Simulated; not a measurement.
Band-structure calculation of CsYPt2Se4

System: CsYPt2Se4 (P4/mmm, 8 atoms in the cell).
Method: DFT PBE, scalar-relativistic, plane waves, PAW, no spin polarisation.

The structure was made by a generator, so it may or may not be a known phase. Figures and captions count atoms from 1; the log counts them from 0 in places.

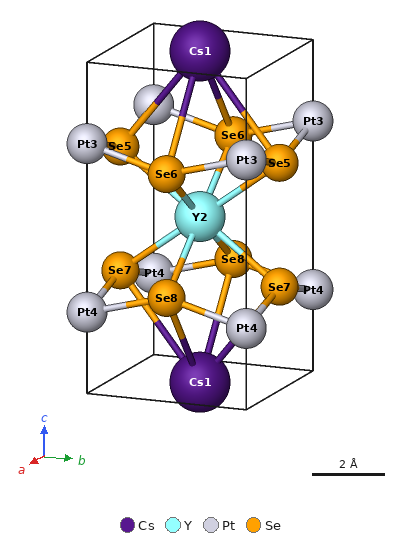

Figure 1. The structure (ball-and-stick view of the cell of the calculation, seen slightly off an axis; atoms are numbered from 1 in the order of the input). An atom can appear more than once, as a periodic image.

## The input
```yaml
crystal:
  lattice:
    - [4.8394469687, 0.0, 0.0]
    - [0.0, 4.8394469687, 0.0]
    - [0.0, 0.0, 9.5765812461]
  atoms:
    - { symbol: Cs, position: [0.5, 0.5, 0.0] }
    - { symbol: "Y", position: [0.5, 0.5, 0.5] }
    - { symbol: Pt, position: [0.0, 0.0, 0.7543937239] }
    - { symbol: Pt, position: [0.0, 0.0, 0.2456062761] }
    - { symbol: Se, position: [0.5, 0.0, 0.6869329476] }
    - { symbol: Se, position: [0.0, 0.5, 0.6869329476] }
    - { symbol: Se, position: [0.5, 0.0, 0.3130670524] }
    - { symbol: Se, position: [0.0, 0.5, 0.3130670524] }
basis:
  ecutwfc: 420
kpoints:
  mp_grid: { grid: [8, 8, 4] }
  band_path:
    path:
      - [[0.0, 0.0, 0.0], [0.0, 0.5, 0.0], [0.5, 0.5, 0.0], [0.0, 0.0, 0.0], [0.0, 0.0, 0.5], [0.0, 0.5, 0.5], [0.5, 0.5, 0.5], [0.0, 0.0, 0.5]]
      - [[0.0, 0.5, 0.0], [0.0, 0.5, 0.5]]
      - [[0.5, 0.5, 0.0], [0.5, 0.5, 0.5]]
    npoints: 14
hamiltonian:
  xc: pbe
scf:
  occupations: { method: gaussian, width: 0.1 }
  n_extra_bands: 20
output:
  forces: true
  stress: true
  eigenvalues: true
  populations: true
  dos: { projected: true, de: 0.02, nscf_kmesh: { grid: [10, 10, 5] } }
  bader: true
  write_density: true
  write_potential: true
  elf: true
  volumetric_format: npy
```

Hardware: 1 thread of Intel Xeon @ 2.50GHz (Skylake/Cascade Lake), 189 GiB of memory available, shared host.

Launched with:
```bash
dft run input.yaml --threads 1 --pin off --max-ram 2560MiB --backend cpu --events-out ev --progress --plain --runs-dir out
```

## The program's output
```
scf.n_extra_bands = 20 over 60 filled bands (N_el = 120.0): the run solves 80 bands
Engine: dft, x86_64-unknown-linux-gnu
Pseudopotentials: kind: paw
Pseudopotential: Cs, paw, valence charge 9, recommended cutoff 420 eV (normal), Cs.paw
Pseudopotential: Y, paw, valence charge 11, recommended cutoff 420 eV (normal), Y.paw
Pseudopotential: Pt, paw, valence charge 18, recommended cutoff 420 eV (normal), Pt.paw
Pseudopotential: Se, paw, valence charge 16, recommended cutoff 420 eV (normal), Se.paw
Functional definition: PBE
  parameter kappa = 0.804
  parameter beta = 0.06672455060314922
  exchange = pbe_x(kappa = kappa, mu = beta*pi^2/3)
  correlation = pbe_c(beta = beta)
Crystal: 8 atoms, lattice volume = 224.286 Å³
Basis set: ecut = 420 eV, 4349 PW (Γ), exchange–correlation on 72×72×144 points (8 copies of the dense FFT grid, shifted against one another)
Bands: 80, of which v1, the nominal top of the filled ones, is band 60 counted from 1 (59 counted from 0)
Symmetry: 16 space group operations
Space group: P4/mmm (ITA 123), of the structure as read, at distance tolerance 6.1e-5 Å
k-points: 45 of 256
Non-local potential: Cs, projectors of the file, l = 0: 3, l = 1: 2, l = 2: 2, l = 3: 2
Non-local potential: Y, projectors of the file, l = 0: 3, l = 1: 2, l = 2: 2, l = 3: 1
Non-local potential: Pt, projectors of the file, l = 0: 3, l = 1: 2, l = 2: 2, l = 3: 1
Non-local potential: Se, projectors of the file, l = 0: 2, l = 1: 2, l = 2: 3, l = 3: 1
PAW form: soft (Blöchl's): semilocal exchange-correlation on the pseudo side does not see the compensation charge
PAW one-centre angular grid: Cs, 194 points (default); XC on 64 Gauss nodes
PAW one-centre angular grid: Y, 590 points (default); XC on 64 Gauss nodes
PAW one-centre angular grid: Pt, 590 points (default); XC on 64 Gauss nodes
PAW one-centre angular grid: Se, 590 points (default); XC on 64 Gauss nodes
Initial density: superposition of atomic densities (neutral atoms: chi_scale 0, normalization atom), corrected by the library's trained network
Initial wavefunctions: pseudopotential atomic-orbital guess
Functional: x = pbe(κ = 0.804, μ = 0.2195149727645171), c = pbe(β = 0.06672455060314922)
SCF iter   1: F=—  HF=-56448.354243 eV  |F-HF|=—  |Δ(HF+E_count)|=         —  Δρ=5.12e-3  dr2=4.71e-2  ethr=1.77e-3  ⟨swp⟩=5.3  Hψ=12869  notcnv=0  defer=223
preconditioner: auto → LDOS  [metal: Δε(μ)=0.048 eV  Ē_g=9.653 eV  σ=0.100 eV  W_gap=0.26  n_scr=54 (ndim 8)  ℏωp=18.2 eV  f_vac=0.101  D(μ)=2.14/eV (n_scr^D=8)  β→1.0]
SCF iter   2: F=—  HF=-56448.362776 eV  |F-HF|=—  |Δ(HF+E_count)|=   8.53e-3  Δρ=1.74e-3  dr2=4.20e-2  ethr=3.92e-5  ⟨swp⟩=2.0  Hψ=5447  notcnv=0  defer=330
SCF iter   3: F=—  HF=-56448.359956 eV  |F-HF|=—  |Δ(HF+E_count)|=   2.82e-3  Δρ=1.21e-3  dr2=2.39e-2  ethr=3.50e-5  ⟨swp⟩=2.0  Hψ=4139  notcnv=0  defer=330
SCF iter   4: F=—  HF=-56448.356679 eV  |F-HF|=—  |Δ(HF+E_count)|=   3.28e-3  Δρ=5.06e-4  dr2=4.04e-3  ethr=1.99e-5  ⟨swp⟩=1.4  Hψ=3916  notcnv=0  defer=288
SCF iter   5: F=—  HF=-56448.356111 eV  |F-HF|=—  |Δ(HF+E_count)|=   5.68e-4  Δρ=9.73e-5  dr2=1.53e-4  ethr=3.37e-6  ⟨swp⟩=2.0  Hψ=3829  notcnv=0  defer=288
SCF iter   6: F=—  HF=-56448.356091 eV  |F-HF|=—  |Δ(HF+E_count)|=   2.03e-5  Δρ=1.39e-5  dr2=1.59e-6  ethr=1.27e-7  ⟨swp⟩=2.0  Hψ=4107  notcnv=0  defer=288
SCF iter   7: F=—  HF=-56448.356263 eV  |F-HF|=—  |Δ(HF+E_count)|=   1.72e-4  Δρ=4.14e-6  dr2=6.75e-8  ethr=8.33e-11  ⟨swp⟩=13.3  Hψ=28603  notcnv=0
SCF iter   8: F=-56448.356263 eV  HF=-56448.356263 eV  |F-HF|=8.37e-10  |Δ(HF+E_count)|=   1.49e-8  Δρ=9.76e-7  dr2=2.44e-9  ethr=5.63e-11  ⟨swp⟩=5.2  Hψ=19145  notcnv=0
SCF 1 converged in 8 iterations: F = -56448.356263 eV  dr2 = 2.44e-9
  greatest PAW one-centre occupation: 1.000 electrons in one spin orbital (limit 2), on the Pt atom at site 3 (counted from 0), in its partial waves of l = 0
```

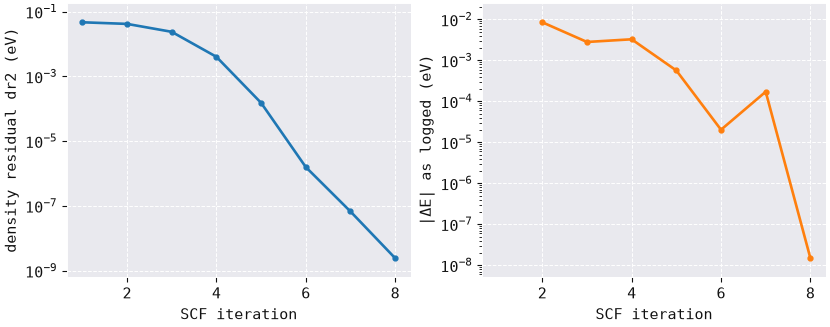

Figure 2. Convergence of the self-consistent field: density residual dr2 and size of the energy change against the SCF iteration. The residual falls at every step.

```
NSCF: frozen V_eff on 129 k-points
NSCF: frozen V_eff on 63 k-points
SCF converged after 8 iterations
Free energy (F): -56448.356263 eV
Harris-Foulkes:  -56448.356263 eV  (|F-HF|=8.37e-10)
Internal energy: -56448.346142 eV  (E = F + TS)
E sigma→0 (E₀):  -56448.351202 eV
Entropy (-TS):   -0.010121 eV (-1.265 meV/atom)
Fermi energy:    8.866775 eV
--- Per-component energies (eV) ---
  E_band       = -2369.288276
  E_kinetic    = 2199.722159
  E_local      = -19151.517059  (includes V_loc(G=0)·N_el)
  E_nonlocal   = -1899.476868
  E_hartree    = 8793.486337
  E_xc         = -1288.826176
  E_vxc        = -1324.821184  (∫ρ·V_xc dr)
  E_paw        = -34448.225008  (= ΣΔE_a)
  E_vpaw       = 219.838035  (= ΣTr[D̂ρ^β])
  E_aug_tail   = -0.001959  (compensation charges beyond the density's cutoff)
  E_ewald      = -10653.507567
  E_smearing   = -0.010121  (= −TS)
  E_closure    = 0.000000  (closes the sum)
  Σ components = -56448.356263   (vs F -56448.356263, Δ=0.00e0)
--- Forces (eV/Å), atoms counted from 1 ---
  atom   1  Cs    -0.00000000    -0.00000000     0.00000000
  atom   2  Y      0.00000000    -0.00000000     0.00000000
  atom   3  Pt    -0.00000000     0.00000000    -0.00363510
  atom   4  Pt     0.00000000     0.00000000     0.00363510
  atom   5  Se     0.00000000     0.00000000    -0.00117319
  atom   6  Se     0.00000000     0.00000000    -0.00117319
  atom   7  Se    -0.00000000     0.00000000     0.00117319
  atom   8  Se    -0.00000000     0.00000000     0.00117319
  max |Σ_I F_I| component: 1.43e-17 eV/Å
--- Stress (GPa, compression-positive) ---
        0.000232      -0.000000      -0.000000
       -0.000000       0.000232       0.000000
       -0.000000       0.000000      -0.015560
  P = ⅓ Tr σ = -0.0050 GPa (-0.050 kbar)
--- Band table (eV; the first three rows and the last of 45) ---
  k-point 0: bands = ["-88.8350", "-88.8350", "-43.2644", "-43.2644", "-43.2644", "-43.2644", "-42.7539", "-42.7538", "-38.5805", "-38.5802", "-38.5802", "-38.5799", "-38.5538", "-38.5538", "-38.5536", "-38.5536", "-38.5187", "-38.5187", "-38.5148", "-38.5148", "-38.4299", "-38.4299", "-38.4297", "-38.4297", "-38.4254", "-38.4250", "-38.4242", "-38.4238", "-33.9092", "-13.8933", "-13.8933", "-13.8515", "-12.5504", "-4.8321", "-4.5181", "-3.4932", "-3.2498", "0.6215", "0.6734", "0.6734", "4.0964", "4.3636", "4.3636", "4.3862", "4.3862", "5.1155", "5.8327", "6.1128", "6.1441", "6.2770", "6.8279", "6.8279", "7.0692", "7.1749", "7.1749", "7.9164", "8.5672", "8.6725", "8.6725", "8.7711", "8.7711", "9.4876", "9.5972", "11.0643", "11.3369", "11.4563", "11.7841", "12.5362", "12.9715", "12.9715", "13.5107", "14.3972", "14.4604", "14.9746", "14.9746", "15.6772", "15.7581", "15.8679", "15.8679", "16.2342"]
  k-point 1: bands = ["-88.8350", "-88.8350", "-43.2644", "-43.2644", "-43.2644", "-43.2644", "-42.7539", "-42.7538", "-38.5805", "-38.5802", "-38.5802", "-38.5799", "-38.5538", "-38.5538", "-38.5536", "-38.5536", "-38.5187", "-38.5187", "-38.5148", "-38.5148", "-38.4299", "-38.4299", "-38.4297", "-38.4297", "-38.4254", "-38.4250", "-38.4242", "-38.4238", "-33.9092", "-13.8933", "-13.8933", "-13.8515", "-12.5503", "-4.8441", "-4.5039", "-3.4924", "-3.2508", "0.6038", "0.6732", "0.6732", "4.1861", "4.3678", "4.3678", "4.3837", "4.3837", "5.1277", "5.7473", "6.1159", "6.1409", "6.2632", "6.8516", "6.8516", "7.1181", "7.1408", "7.1408", "7.7648", "8.5812", "8.6533", "8.6533", "8.7936", "8.7936", "9.4165", "9.6955", "10.9127", "11.4565", "11.6624", "11.8397", "12.8322", "13.1099", "13.1099", "13.4414", "14.1428", "14.1827", "14.5398", "14.5398", "15.3755", "15.7561", "16.3106", "16.3106", "16.7611"]
  k-point 2: bands = ["-88.8350", "-88.8350", "-43.2644", "-43.2644", "-43.2644", "-43.2644", "-42.7538", "-42.7538", "-38.5805", "-38.5802", "-38.5802", "-38.5799", "-38.5538", "-38.5538", "-38.5536", "-38.5536", "-38.5187", "-38.5187", "-38.5148", "-38.5148", "-38.4299", "-38.4299", "-38.4297", "-38.4297", "-38.4254", "-38.4250", "-38.4242", "-38.4238", "-33.9092", "-13.8933", "-13.8933", "-13.8516", "-12.5502", "-4.8551", "-4.4905", "-3.4915", "-3.2518", "0.5863", "0.6730", "0.6730", "4.2866", "4.3757", "4.3757", "4.3775", "4.3775", "5.1403", "5.6501", "6.1201", "6.1366", "6.2491", "6.8824", "6.8824", "7.0998", "7.0998", "7.1885", "7.6068", "8.5969", "8.6396", "8.6396", "8.8105", "8.8105", "9.3481", "9.8008", "10.7597", "11.4566", "11.7793", "12.2491", "13.3148", "13.3148", "13.3802", "13.4831", "13.5264", "13.6145", "14.1554", "14.1554", "15.3812", "15.7541", "16.7381", "16.7381", "17.5187"]
  k-point 44: bands = ["-88.8350", "-88.8350", "-43.2662", "-43.2662", "-43.2662", "-43.2662", "-42.7532", "-42.7532", "-38.5778", "-38.5778", "-38.5775", "-38.5775", "-38.5550", "-38.5548", "-38.5544", "-38.5543", "-38.5166", "-38.5166", "-38.5166", "-38.5166", "-38.4304", "-38.4300", "-38.4295", "-38.4294", "-38.4246", "-38.4246", "-38.4242", "-38.4242", "-33.9081", "-13.9211", "-13.9211", "-13.8365", "-12.5271", "-3.7346", "-3.7346", "-3.6371", "-3.6371", "0.4817", "0.4817", "0.5436", "2.3479", "2.5733", "3.6533", "3.9315", "3.9522", "3.9748", "5.4850", "5.4850", "6.0890", "6.0890", "6.7638", "6.9786", "7.4900", "7.4900", "7.5400", "8.0443", "8.1489", "8.1489", "8.3028", "9.3307", "10.3198", "10.3928", "11.5374", "12.5559", "12.6838", "12.6838", "12.8543", "13.2632", "13.6654", "13.9318", "13.9318", "14.3062", "14.9764", "15.5280", "15.5280", "16.4935", "16.5639", "16.5639", "16.7303", "16.9013"]
--- Löwdin populations: 8 sites ---
  site symbol       q [e]
     0     Cs      8.2830
     1      Y     10.2130
     2     Pt     17.8167
     3     Pt     17.8167
     4     Se     16.3625
     5     Se     16.3625
     6     Se     16.3625
     7     Se     16.3625
  spilling = 0.003507 (of n_electrons = 120.000000)
--- Bader charges: 8 sites ---
  site symbol  charge [e]  shift [e]
     0     Cs      0.7981     0.0000
     1      Y      1.8949     0.0000
     2     Pt     -0.1280     0.0033
     3     Pt     -0.1279     0.0033
     4     Se     -0.6093     0.0016
     5     Se     -0.6093     0.0016
     6     Se     -0.6093     0.0016
     7     Se     -0.6093     0.0016
  estimated error of the sums over rays = 4.6e-4 e
```

## File bader_charges.tsv
```
# site	symbol	x_ang	y_ang	z_ang	partial_charge_e	electrons	volume_ang3	relative_density_drop	shared_charge_e	partial_wave_shift_e
# quadrature_error_electrons = 4.6e-4
0	Cs	2.4197	2.4197	0.0000	0.79810	54.20190	39.53	-	0.79810	0.00000
1	Y	2.4197	2.4197	4.7883	1.89492	37.10508	15.92	-	1.89492	0.00000
2	Pt	0.0000	0.0000	7.2245	-0.12796	78.12796	29.31	-	-0.12796	0.00330
3	Pt	0.0000	0.0000	2.3521	-0.12795	78.12795	29.31	-	-0.12795	0.00330
4	Se	2.4197	0.0000	6.5785	-0.60928	34.60928	27.55	-	-0.60928	0.00165
5	Se	0.0000	2.4197	6.5785	-0.60928	34.60928	27.55	-	-0.60928	0.00165
6	Se	2.4197	0.0000	2.9981	-0.60928	34.60928	27.55	-	-0.60928	0.00165
7	Se	0.0000	2.4197	2.9981	-0.60927	34.60927	27.55	-	-0.60927	0.00165
```

## File populations.tsv
```
# site	symbol	l	j	q
# orbitals = lowdin
# n_electrons = 120.000000
# spilling = 0.003507
0	Cs	0_5S	-	1.982961
0	Cs	0_6S	-	0.322169
0	Cs	1_5P	-	5.977862
1	Y	0_4S	-	1.987054
1	Y	0_5S	-	0.517100
1	Y	1_4P	-	5.995019
1	Y	2_4D	-	1.713857
2	Pt	0_5S	-	1.984117
2	Pt	0_6S	-	0.809805
2	Pt	1_5P	-	5.994731
2	Pt	2_5D	-	9.028030
3	Pt	0_5S	-	1.984117
3	Pt	0_6S	-	0.809805
3	Pt	1_5P	-	5.994731
3	Pt	2_5D	-	9.028030
4	Se	0_4S	-	1.806084
4	Se	1_4P	-	4.556599
4	Se	2_3D	-	9.999774
5	Se	0_4S	-	1.806084
5	Se	1_4P	-	4.556599
5	Se	2_3D	-	9.999774
6	Se	0_4S	-	1.806084
6	Se	1_4P	-	4.556599
6	Se	2_3D	-	9.999774
7	Se	0_4S	-	1.806084
7	Se	1_4P	-	4.556599
7	Se	2_3D	-	9.999774
```

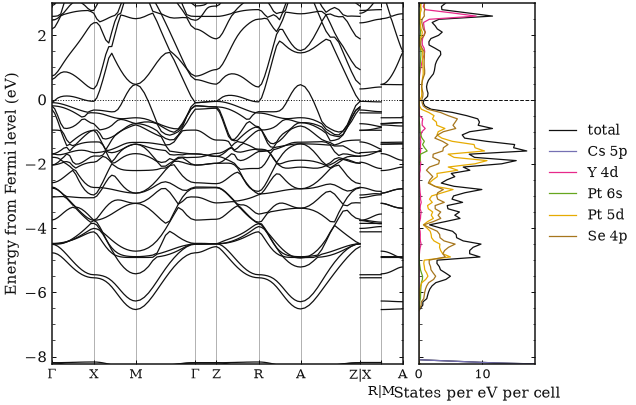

Figure 3. Band structure along Γ–X–M–Γ–Z–R–A–Z|X–R|M–A and density of states (projected on Löwdin-orthogonalised atomic shells), with energies from the Fermi level. Bands cross the Fermi level: a metal at this level of theory.

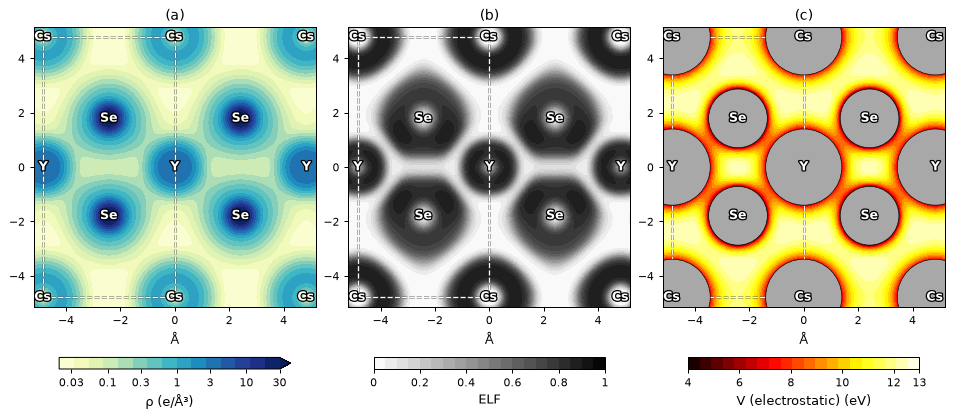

Figure 4. (a) valence pseudo-density; (b) ELF; (c) electrostatic potential energy of an electron on the (100) plane of the conventional cell. Grey discs, where drawn, cover atomic cores. Y–Se (3.01 Å): the density is about 0.23 e/Å³ at the midpoint; the ELF peaks at about 0.90 in the valence shell of Se, 1.0 Å from its nucleus, and drops to about 0.15 between the two atoms; a polar contact without a shared pair, in a metal. Cs–Se (3.85 Å): ρ is about 0.05 e/Å³ halfway; the ELF is about 0.05 at the midpoint (no shared pair; the contact is polar). Away from the nuclei the density in this plane falls to 0.005 e/Å³ at its lowest. The strong features right at Cs and Y lie inside the PAW spheres (semicore, d or f shells) and say nothing about bonding. Outside the cores the potential energy rises away from the atoms and is highest about 1.9 Å from the nearest atoms; outside the discs it spans about 8 eV, and its zero is arbitrary. Core electrons are frozen (PAW), so the fields are smoothed inside the atomic spheres.

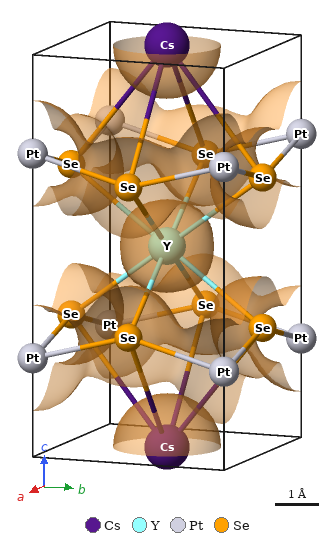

Figure 5. Isosurface of the valence pseudo-density at 0.3 e/Å³ (orange), seen slightly off an axis. Sticks mark near contacts. The outline is the cell set on symmetry axes. At this value the density is joined into sheets; it holds about 85 % of the electrons treated as valence (semicore included). It is pinched off along the Y–Se (3.01 Å) and Cs–Se (3.85 Å) contacts. On the grid the lowest density along these lines, outside the cores, is 0.55 e/Å³ (Pt–Se, 2.50 Å), 0.21 e/Å³ (Y–Se, 3.01 Å) and 0.05 e/Å³ (Cs–Se, 3.85 Å).

## Key numbers

- outcome: converged
- space group (tolerance 0.01 Å): P4/mmm (123)
- electrons treated: 120
- free energy: −56448.3563 eV
- Fermi energy: 8.867 eV
- gap on the k-point mesh: none (metallic)
- pressure: −0.01 GPa
- largest force (length of the vector): 0.004 eV/Å
- wall time: 7.3 min
- peak memory: 1.5 GiB

## Notes

Spin–orbit coupling is left out, which matters for Pt.
